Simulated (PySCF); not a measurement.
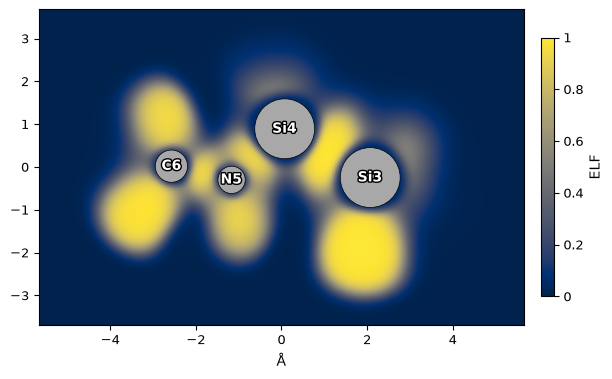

Figure. C3H13NSi2. Electron localisation function on the plane of atoms Si4, N5 and C6. Grey discs cover the atomic cores.

Geometry: GFN2-xTB.

Theory: PySCF 2.14.0, wB97X-D/def2-SVPD, SCF density, gas phase.

```yaml
atoms:
  - { symbol: C, position_ang: [-2.3904, 0.8421, 0.2556] }
  - { symbol: C, position_ang: [-2.4005, -0.6817, 0.2320] }
  - { symbol: Si, position_ang: [-0.7885, -1.4258, -0.4696] }
  - { symbol: Si, position_ang: [1.0443, -0.7242, 0.7356] }
  - { symbol: N, position_ang: [1.8385, 0.4563, -0.2316] }
  - { symbol: C, position_ang: [3.0781, 1.0867, 0.1473] }
  - { symbol: H, position_ang: [-3.3197, 1.2349, 0.6672] }
  - { symbol: H, position_ang: [-1.5673, 1.2117, 0.8658] }
  - { symbol: H, position_ang: [-2.2744, 1.2407, -0.7507] }
  - { symbol: H, position_ang: [-2.5585, -1.0510, 1.2472] }
  - { symbol: H, position_ang: [-3.2557, -1.0226, -0.3541] }
  - { symbol: H, position_ang: [-0.9502, -2.8855, -0.4090] }
  - { symbol: H, position_ang: [-0.7641, -1.0854, -1.9031] }
  - { symbol: H, position_ang: [2.0773, -1.7444, 0.9684] }
  - { symbol: H, position_ang: [0.7022, -0.2354, 2.0937] }
  - { symbol: H, position_ang: [1.2802, 1.0610, -0.8148] }
  - { symbol: H, position_ang: [3.6312, 1.3996, -0.7408] }
  - { symbol: H, position_ang: [2.9264, 1.9641, 0.7867] }
  - { symbol: H, position_ang: [3.6813, 0.3680, 0.6970] }
```

Question: What does the map show?

Answer:
- Atoms in the plane: Si, N and C.
- C–N (1.44 Å): the ELF peaks at about 0.95 between the atoms (localised, covalent bonding).
- Si–N (1.72 Å): the ELF peaks at about 0.90 between the atoms (a shared but strongly polarised pair).
- Si–Si (2.30 Å): the ELF peaks at about 1 between the atoms, as expected for a covalent bond.

Timing: the TDDFT wB97X-D/def2-SVPD run behind this (19 atoms in its input) took 44 s of wall time on one thread of Intel Xeon 6975P-C, with a peak memory of 1 GiB. The host was shared with other jobs, which can slow a run.
